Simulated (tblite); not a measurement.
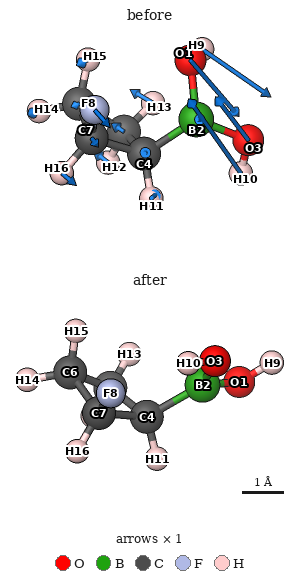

The structure of C4H8BFO2 before (top) and after (bottom) a relaxation, at one scale. The blue arrows give the displacements, at their true length.

Style: ball-and-stick. Shown face on.

Level of theory: GFN2-xTB geometry optimisation, gas phase in tblite. 

> What changed between the two?

After 167 geometry steps the energy has fallen by 177.3 kJ/mol. The largest move after the best rigid fit is that of an H atom, 3.32 Å. Largest moves by element: H 3.32 Å, O 2.38 Å, F 0.60 Å, B 0.57 Å, C 0.49 Å. Near-neighbour distances that change, for instance: B–O 1.489 → 1.350 Å, B–O 1.459 → 1.351 Å, C–C 1.491 → 1.538 Å, H–O 0.996 → 0.958 Å. Bond angles that change, for instance: O–B–C 114.5° → 125.8°, B–O–H 105.3° → 113.8°, B–O–H 109.4° → 116.9°.

Time and hardware: the GFN2-xTB geometry optimisation behind this (16 atoms in its input) took 1.4 s on one thread of Arm Neoverse N1, with a peak memory of 0.18 GiB. The host was shared with other jobs, which can slow a run.
